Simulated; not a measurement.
**Run report: AlHCl2F, molecular dynamics (part 1 of 3)**

- system: AlHCl2F, multiplicity 2
- method: UKS PBE-D4/def2-SVP

It belongs to a series of runs on one base structure; here: dynamics from the highest image of the converged band. Figures and captions count atoms from 1; the log counts them from 0 in places.

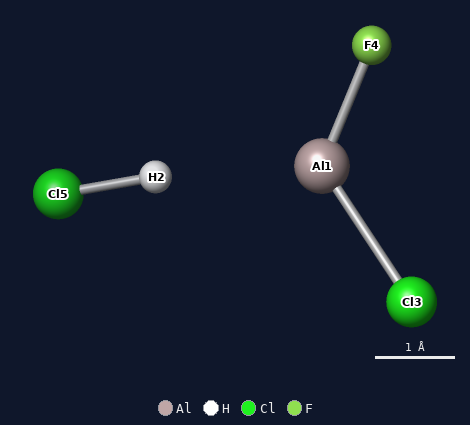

**Figure 1.** The structure as given in the input (ball-and-stick view, seen at a tilt; atoms are numbered from 1 in the order of the input). Sticks mark near contacts. Bond lengths as drawn: Al–Cl 2.11 Å, Al–F 1.68 Å and Cl–H 1.34 Å.

The input
```yaml
crystal:
  periodic: [false, false, false]
  atoms:
    - { symbol: Al, position_ang: [0.036602, 0.0, -0.133852] }
    - { symbol: H, position_ang: [-0.053833, 0.0, 2.12956] }
    - { symbol: Cl, position_ang: [1.877587, 0.0, -1.167955] }
    - { symbol: F, position_ang: [-1.421225, 0.0, -0.962123] }
    - { symbol: Cl, position_ang: [0.02857, 0.0, 3.46437] }
magnetization:
  spin_polarized: true
  initial_magnetization: 1
basis:
  gaussian: { orbitals: def2-SVP }
hamiltonian:
  xc: pbe
  dispersion: d4
md:
  timestep: 0.5
  n_steps: 200
  ensemble: nve
  temperature: 100.0
  initial_velocities: maxwell_boltzmann
  seed: 3306
```

Launched with:
```bash
dft run input.yaml --threads 2 --pin off --max-ram 3072MiB --backend cpu --events-out ev --progress --plain --runs-dir out
```

The program's output
```
Engine: dft, aarch64-unknown-linux-gnu
Functional definition: PBE
  parameter kappa = 0.804
  parameter beta = 0.06672455060314922
  exchange = pbe_x(kappa = kappa, mu = beta*pi^2/3)
  correlation = pbe_c(beta = beta)
789 factors; their error is unknown
mean field evaluation 1: about -34346.4704 eV, gradient 2.8e1 eV
mean field evaluation 2: about -34312.1905 eV, gradient 1.0e2 eV
mean field evaluation 4: about -34349.1527 eV, gradient 6.1e0 eV
mean field evaluation 8: about -34349.2972 eV, gradient 4.7e-2 eV
mean field evaluation 16: about -34349.2972 eV, gradient 1.9e-5 eV
mean field -34349.29723972 eV, -1262.3133907698 hartree, gradient 1.9e-5 eV, S^2 0.751596; 0 other end points of the search recorded, 0 dependent functions left out
the calculation of the forces begins
reference -34349.29727720 eV, -1262.3133921471 hartree; 29, 28 occupied and 44, 45 virtual orbitals, 789 factors
md step     0: t =     0.00 fs  T =   100.0 K  F+E_penalty+E_count = -34349.40162762 eV  E_kin = 0.038778 eV  conserved = -34349.36284962 eV  (29 SCF iters)
these checks for a lower state are left out or cut short: starts, cluster_reference, orbital_swaps, neighbouring_geometries, increment
789 factors; their error is unknown
mean field -34349.29649628 eV, -1262.3133634487 hartree, gradient 5.8e-5 eV, S^2 0.751608; 0 other end points of the search recorded, 0 dependent functions left out
the calculation of the forces begins
reference -34349.29653369 eV, -1262.3133648238 hartree; 29, 28 occupied and 44, 45 virtual orbitals, 789 factors
md step     1: t =     0.50 fs  T =    98.0 K  F+E_penalty+E_count = -34349.40082307 eV  E_kin = 0.037990 eV  conserved = -34349.36283328 eV  (26 SCF iters)
[... from here on the SCF iterations and repeated set-up lines of each step are left out, up to the last step ...]
md step     2: t =     1.00 fs  T =    92.7 K  F+E_penalty+E_count = -34349.39875028 eV  E_kin = 0.035944 eV  conserved = -34349.36280652 eV  (27 SCF iters)
md step     3: t =     1.50 fs  T =    85.2 K  F+E_penalty+E_count = -34349.39580498 eV  E_kin = 0.033030 eV  conserved = -34349.36277523 eV  (27 SCF iters)
md step     4: t =     2.00 fs  T =    76.6 K  F+E_penalty+E_count = -34349.39246382 eV  E_kin = 0.029719 eV  conserved = -34349.36274442 eV  (28 SCF iters)
md step     5: t =     2.50 fs  T =    68.3 K  F+E_penalty+E_count = -34349.38920442 eV  E_kin = 0.026487 eV  conserved = -34349.36271779 eV  (25 SCF iters)
md step     6: t =     3.00 fs  T =    61.2 K  F+E_penalty+E_count = -34349.38644480 eV  E_kin = 0.023747 eV  conserved = -34349.36269771 eV  (24 SCF iters)
md step     7: t =     3.50 fs  T =    56.3 K  F+E_penalty+E_count = -34349.38450299 eV  E_kin = 0.021817 eV  conserved = -34349.36268552 eV  (23 SCF iters)
md step     8: t =     4.00 fs  T =    53.9 K  F+E_penalty+E_count = -34349.38357322 eV  E_kin = 0.020891 eV  conserved = -34349.36268190 eV  (21 SCF iters)
md step     9: t =     4.50 fs  T =    54.2 K  F+E_penalty+E_count = -34349.38371382 eV  E_kin = 0.021027 eV  conserved = -34349.36268700 eV  (22 SCF iters)
md step    10: t =     5.00 fs  T =    57.1 K  F+E_penalty+E_count = -34349.38484390 eV  E_kin = 0.022143 eV  conserved = -34349.36270059 eV  (24 SCF iters)
md step    11: t =     5.50 fs  T =    62.0 K  F+E_penalty+E_count = -34349.38674740 eV  E_kin = 0.024025 eV  conserved = -34349.36272195 eV  (24 SCF iters)
md step    12: t =     6.00 fs  T =    67.9 K  F+E_penalty+E_count = -34349.38908664 eV  E_kin = 0.026337 eV  conserved = -34349.36274958 eV  (25 SCF iters)
md step    13: t =     6.50 fs  T =    73.9 K  F+E_penalty+E_count = -34349.39142932 eV  E_kin = 0.028649 eV  conserved = -34349.36278080 eV  (27 SCF iters)
md step    14: t =     7.00 fs  T =    78.6 K  F+E_penalty+E_count = -34349.39329410 eV  E_kin = 0.030483 eV  conserved = -34349.36281149 eV  (27 SCF iters)
md step    15: t =     7.50 fs  T =    80.9 K  F+E_penalty+E_count = -34349.39421772 eV  E_kin = 0.031382 eV  conserved = -34349.36283615 eV  (27 SCF iters)
md step    16: t =     8.00 fs  T =    79.9 K  F+E_penalty+E_count = -34349.39384148 eV  E_kin = 0.030993 eV  conserved = -34349.36284881 eV  (27 SCF iters)
md step    17: t =     8.50 fs  T =    75.2 K  F+E_penalty+E_count = -34349.39200423 eV  E_kin = 0.029160 eV  conserved = -34349.36284397 eV  (27 SCF iters)
md step    18: t =     9.00 fs  T =    67.1 K  F+E_penalty+E_count = -34349.38882050 eV  E_kin = 0.026001 eV  conserved = -34349.36281944 eV  (27 SCF iters)
md step    19: t =     9.50 fs  T =    56.6 K  F+E_penalty+E_count = -34349.38470959 eV  E_kin = 0.021932 eV  conserved = -34349.36277790 eV  (27 SCF iters)
md step    20: t =    10.00 fs  T =    45.4 K  F+E_penalty+E_count = -34349.38034827 eV  E_kin = 0.017621 eV  conserved = -34349.36272777 eV  (27 SCF iters)
md step    21: t =    10.50 fs  T =    35.7 K  F+E_penalty+E_count = -34349.37653652 eV  E_kin = 0.013855 eV  conserved = -34349.36268176 eV  (24 SCF iters)
md step    22: t =    11.00 fs  T =    29.3 K  F+E_penalty+E_count = -34349.37400018 eV  E_kin = 0.011347 eV  conserved = -34349.36265311 eV  (27 SCF iters)
md step    23: t =    11.50 fs  T =    27.2 K  F+E_penalty+E_count = -34349.37318921 eV  E_kin = 0.010539 eV  conserved = -34349.36265056 eV  (21 SCF iters)
md step    24: t =    12.00 fs  T =    29.6 K  F+E_penalty+E_count = -34349.37414421 eV  E_kin = 0.011469 eV  conserved = -34349.36267489 eV  (21 SCF iters)
md step    25: t =    12.50 fs  T =    35.5 K  F+E_penalty+E_count = -34349.37648486 eV  E_kin = 0.013766 eV  conserved = -34349.36271851 eV  (24 SCF iters)
md step    26: t =    13.00 fs  T =    43.2 K  F+E_penalty+E_count = -34349.37952492 eV  E_kin = 0.016756 eV  conserved = -34349.36276859 eV  (24 SCF iters)
md step    27: t =    13.50 fs  T =    50.7 K  F+E_penalty+E_count = -34349.38246762 eV  E_kin = 0.019656 eV  conserved = -34349.36281201 eV  (27 SCF iters)
md step    28: t =    14.00 fs  T =    56.1 K  F+E_penalty+E_count = -34349.38460959 eV  E_kin = 0.021770 eV  conserved = -34349.36283936 eV  (27 SCF iters)
md step    29: t =    14.50 fs  T =    58.4 K  F+E_penalty+E_count = -34349.38548987 eV  E_kin = 0.022643 eV  conserved = -34349.36284693 eV  (27 SCF iters)
md step    30: t =    15.00 fs  T =    57.0 K  F+E_penalty+E_count = -34349.38495308 eV  E_kin = 0.022117 eV  conserved = -34349.36283612 eV  (27 SCF iters)
md step    31: t =    15.50 fs  T =    52.4 K  F+E_penalty+E_count = -34349.38313222 eV  E_kin = 0.020320 eV  conserved = -34349.36281211 eV  (27 SCF iters)
md step    32: t =    16.00 fs  T =    45.4 K  F+E_penalty+E_count = -34349.38037598 eV  E_kin = 0.017595 eV  conserved = -34349.36278092 eV  (27 SCF iters)
md step    33: t =    16.50 fs  T =    37.2 K  F+E_penalty+E_count = -34349.37715555 eV  E_kin = 0.014407 eV  conserved = -34349.36274829 eV  (27 SCF iters)
md step    34: t =    17.00 fs  T =    29.0 K  F+E_penalty+E_count = -34349.37397419 eV  E_kin = 0.011255 eV  conserved = -34349.36271872 eV  (24 SCF iters)
md step    35: t =    17.50 fs  T =    22.2 K  F+E_penalty+E_count = -34349.37129444 eV  E_kin = 0.008599 eV  conserved = -34349.36269527 eV  (24 SCF iters)
md step    36: t =    18.00 fs  T =    17.6 K  F+E_penalty+E_count = -34349.36948683 eV  E_kin = 0.006807 eV  conserved = -34349.36267978 eV  (24 SCF iters)
md step    37: t =    18.50 fs  T =    15.8 K  F+E_penalty+E_count = -34349.36879776 eV  E_kin = 0.006125 eV  conserved = -34349.36267323 eV  (21 SCF iters)
md step    38: t =    19.00 fs  T =    17.2 K  F+E_penalty+E_count = -34349.36933183 eV  E_kin = 0.006656 eV  conserved = -34349.36267603 eV  (21 SCF iters)
md step    39: t =    19.50 fs  T =    21.5 K  F+E_penalty+E_count = -34349.37104460 eV  E_kin = 0.008357 eV  conserved = -34349.36268809 eV  (24 SCF iters)
md step    40: t =    20.00 fs  T =    28.5 K  F+E_penalty+E_count = -34349.37374404 eV  E_kin = 0.011035 eV  conserved = -34349.36270883 eV  (24 SCF iters)
md step    41: t =    20.50 fs  T =    37.0 K  F+E_penalty+E_count = -34349.37710174 eV  E_kin = 0.014365 eV  conserved = -34349.36273688 eV  (25 SCF iters)
md step    42: t =    21.00 fs  T =    46.2 K  F+E_penalty+E_count = -34349.38067771 eV  E_kin = 0.017908 eV  conserved = -34349.36276969 eV  (27 SCF iters)
md step    43: t =    21.50 fs  T =    54.6 K  F+E_penalty+E_count = -34349.38396419 eV  E_kin = 0.021161 eV  conserved = -34349.36280318 eV  (27 SCF iters)
md step    44: t =    22.00 fs  T =    60.9 K  F+E_penalty+E_count = -34349.38645236 eV  E_kin = 0.023621 eV  conserved = -34349.36283177 eV  (28 SCF iters)
md step    45: t =    22.50 fs  T =    64.1 K  F+E_penalty+E_count = -34349.38772109 eV  E_kin = 0.024872 eV  conserved = -34349.36284909 eV  (27 SCF iters)
md step    46: t =    23.00 fs  T =    63.7 K  F+E_penalty+E_count = -34349.38753654 eV  E_kin = 0.024688 eV  conserved = -34349.36284892 eV  (27 SCF iters)
md step    47: t =    23.50 fs  T =    59.6 K  F+E_penalty+E_count = -34349.38594174 eV  E_kin = 0.023114 eV  conserved = -34349.36282811 eV  (27 SCF iters)
md step    48: t =    24.00 fs  T =    52.9 K  F+E_penalty+E_count = -34349.38330064 eV  E_kin = 0.020512 eV  conserved = -34349.36278835 eV  (27 SCF iters)
md step    49: t =    24.50 fs  T =    45.2 K  F+E_penalty+E_count = -34349.38026539 eV  E_kin = 0.017528 eV  conserved = -34349.36273749 eV  (27 SCF iters)
md step    50: t =    25.00 fs  T =    38.6 K  F+E_penalty+E_count = -34349.37765018 eV  E_kin = 0.014962 eV  conserved = -34349.36268844 eV  (25 SCF iters)
md step    51: t =    25.50 fs  T =    35.0 K  F+E_penalty+E_count = -34349.37623005 eV  E_kin = 0.013575 eV  conserved = -34349.36265548 eV  (24 SCF iters)
md step    52: t =    26.00 fs  T =    35.8 K  F+E_penalty+E_count = -34349.37652216 eV  E_kin = 0.013873 eV  conserved = -34349.36264901 eV  (21 SCF iters)
md step    53: t =    26.50 fs  T =    41.1 K  F+E_penalty+E_count = -34349.37862782 eV  E_kin = 0.015957 eV  conserved = -34349.36267131 eV  (21 SCF iters)
md step    54: t =    27.00 fs  T =    50.2 K  F+E_penalty+E_count = -34349.38219827 eV  E_kin = 0.019483 eV  conserved = -34349.36271548 eV  (24 SCF iters)
md step    55: t =    27.50 fs  T =    61.3 K  F+E_penalty+E_count = -34349.38653889 eV  E_kin = 0.023770 eV  conserved = -34349.36276841 eV  (24 SCF iters)
md step    56: t =    28.00 fs  T =    72.2 K  F+E_penalty+E_count = -34349.39080909 eV  E_kin = 0.027993 eV  conserved = -34349.36281590 eV  (27 SCF iters)
md step    57: t =    28.50 fs  T =    81.0 K  F+E_penalty+E_count = -34349.39424218 eV  E_kin = 0.031395 eV  conserved = -34349.36284727 eV  (27 SCF iters)
md step    58: t =    29.00 fs  T =    86.3 K  F+E_penalty+E_count = -34349.39631379 eV  E_kin = 0.033456 eV  conserved = -34349.36285783 eV  (27 SCF iters)
md step    59: t =    29.50 fs  T =    87.6 K  F+E_penalty+E_count = -34349.39682045 eV  E_kin = 0.033972 eV  conserved = -34349.36284852 eV  (27 SCF iters)
md step    60: t =    30.00 fs  T =    85.2 K  F+E_penalty+E_count = -34349.39586990 eV  E_kin = 0.033045 eV  conserved = -34349.36282457 eV  (27 SCF iters)
md step    61: t =    30.50 fs  T =    80.0 K  F+E_penalty+E_count = -34349.39380810 eV  E_kin = 0.031016 eV  conserved = -34349.36279239 eV  (27 SCF iters)
md step    62: t =    31.00 fs  T =    73.1 K  F+E_penalty+E_count = -34349.39112060 eV  E_kin = 0.028362 eV  conserved = -34349.36275821 eV  (27 SCF iters)
md step    63: t =    31.50 fs  T =    66.0 K  F+E_penalty+E_count = -34349.38833432 eV  E_kin = 0.025607 eV  conserved = -34349.36272698 eV  (24 SCF iters)
md step    64: t =    32.00 fs  T =    59.9 K  F+E_penalty+E_count = -34349.38593729 eV  E_kin = 0.023235 eV  conserved = -34349.36270219 eV  (24 SCF iters)
md step    65: t =    32.50 fs  T =    55.8 K  F+E_penalty+E_count = -34349.38432104 eV  E_kin = 0.021635 eV  conserved = -34349.36268594 eV  (24 SCF iters)
md step    66: t =    33.00 fs  T =    54.3 K  F+E_penalty+E_count = -34349.38374425 eV  E_kin = 0.021065 eV  conserved = -34349.36267944 eV  (21 SCF iters)
md step    67: t =    33.50 fs  T =    55.8 K  F+E_penalty+E_count = -34349.38431229 eV  E_kin = 0.021629 eV  conserved = -34349.36268297 eV  (28 SCF iters)
md step    68: t =    34.00 fs  T =    60.0 K  F+E_penalty+E_count = -34349.38596968 eV  E_kin = 0.023273 eV  conserved = -34349.36269646 eV  (24 SCF iters)
md step    69: t =    34.50 fs  T =    66.5 K  F+E_penalty+E_count = -34349.38850215 eV  E_kin = 0.025783 eV  conserved = -34349.36271916 eV  (25 SCF iters)
md step    70: t =    35.00 fs  T =    74.3 K  F+E_penalty+E_count = -34349.39155086 eV  E_kin = 0.028801 eV  conserved = -34349.36274939 eV  (25 SCF iters)
md step    71: t =    35.50 fs  T =    82.2 K  F+E_penalty+E_count = -34349.39464247 eV  E_kin = 0.031858 eV  conserved = -34349.36278413 eV  (27 SCF iters)
md step    72: t =    36.00 fs  T =    88.8 K  F+E_penalty+E_count = -34349.39724046 eV  E_kin = 0.034422 eV  conserved = -34349.36281870 eV  (27 SCF iters)
md step    73: t =    36.50 fs  T =    92.8 K  F+E_penalty+E_count = -34349.39882124 eV  E_kin = 0.035974 eV  conserved = -34349.36284691 eV  (27 SCF iters)
md step    74: t =    37.00 fs  T =    93.1 K  F+E_penalty+E_count = -34349.39897239 eV  E_kin = 0.036110 eV  conserved = -34349.36286194 eV  (27 SCF iters)
md step    75: t =    37.50 fs  T =    89.3 K  F+E_penalty+E_count = -34349.39749862 eV  E_kin = 0.034641 eV  conserved = -34349.36285752 eV  (27 SCF iters)
md step    76: t =    38.00 fs  T =    81.7 K  F+E_penalty+E_count = -34349.39451099 eV  E_kin = 0.031680 eV  conserved = -34349.36283120 eV  (27 SCF iters)
md step    77: t =    38.50 fs  T =    71.4 K  F+E_penalty+E_count = -34349.39046008 eV  E_kin = 0.027674 eV  conserved = -34349.36278601 eV  (27 SCF iters)
md step    78: t =    39.00 fs  T =    60.2 K  F+E_penalty+E_count = -34349.38608203 eV  E_kin = 0.023350 eV  conserved = -34349.36273154 eV  (27 SCF iters)
md step    79: t =    39.50 fs  T =    50.5 K  F+E_penalty+E_count = -34349.38224590 eV  E_kin = 0.019564 eV  conserved = -34349.36268214 eV  (24 SCF iters)
md step    80: t =    40.00 fs  T =    44.0 K  F+E_penalty+E_count = -34349.37973100 eV  E_kin = 0.017079 eV  conserved = -34349.36265249 eV  (22 SCF iters)
md step    81: t =    40.50 fs  T =    42.2 K  F+E_penalty+E_count = -34349.37900295 eV  E_kin = 0.016351 eV  conserved = -34349.36265191 eV  (22 SCF iters)
md step    82: t =    41.00 fs  T =    44.8 K  F+E_penalty+E_count = -34349.38007158 eV  E_kin = 0.017391 eV  conserved = -34349.36268052 eV  (21 SCF iters)
md step    83: t =    41.50 fs  T =    51.0 K  F+E_penalty+E_count = -34349.38248945 eV  E_kin = 0.019760 eV  conserved = -34349.36272912 eV  (24 SCF iters)
md step    84: t =    42.00 fs  T =    58.6 K  F+E_penalty+E_count = -34349.38549118 eV  E_kin = 0.022708 eV  conserved = -34349.36278309 eV  (29 SCF iters)
md step    85: t =    42.50 fs  T =    65.5 K  F+E_penalty+E_count = -34349.38821681 eV  E_kin = 0.025389 eV  conserved = -34349.36282802 eV  (27 SCF iters)
md step    86: t =    43.00 fs  T =    69.8 K  F+E_penalty+E_count = -34349.38993585 eV  E_kin = 0.027082 eV  conserved = -34349.36285415 eV  (27 SCF iters)
md step    87: t =    43.50 fs  T =    70.5 K  F+E_penalty+E_count = -34349.39020261 eV  E_kin = 0.027344 eV  conserved = -34349.36285825 eV  (28 SCF iters)
md step    88: t =    44.00 fs  T =    67.2 K  F+E_penalty+E_count = -34349.38891283 eV  E_kin = 0.026070 eV  conserved = -34349.36284270 eV  (27 SCF iters)
md step    89: t =    44.50 fs  T =    60.5 K  F+E_penalty+E_count = -34349.38627212 eV  E_kin = 0.023458 eV  conserved = -34349.36281370 eV  (28 SCF iters)
md step    90: t =    45.00 fs  T =    51.4 K  F+E_penalty+E_count = -34349.38270728 eV  E_kin = 0.019929 eV  conserved = -34349.36277811 eV  (27 SCF iters)
```

The PBE-D4/def2-SVP dynamics run behind this (5 atoms in its input) took 4.7 min (wall time) on 2 threads of Arm Neoverse V1, with a peak memory of 0.14 GiB. The host was shared with other jobs. The program was a development build.
